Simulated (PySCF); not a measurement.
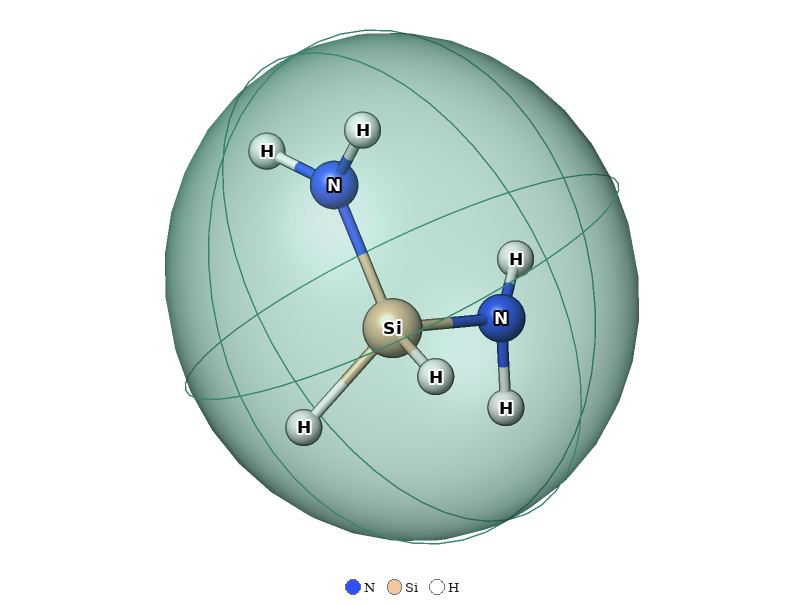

The ellipsoid shows the static dipole polarisability: its half-axes are proportional to the principal values. Geometry: a frame of a GFN2-xTB molecular-dynamics simulation, not a minimum. Computed with PBE0/def2-SVPD (PySCF 2.14.0).

> How large and how anisotropic is the polarisability?

Principal values 41.9, 46.5, 48.7 bohr³; mean 45.7 bohr³ (6.78 Å³); anisotropy 6.0 bohr³, so the longest axis is 1.16 times the shortest.

The TDDFT PBE0/def2-SVPD run behind this (9 atoms in its input) took 13 s of wall time on one thread (processor not recorded).
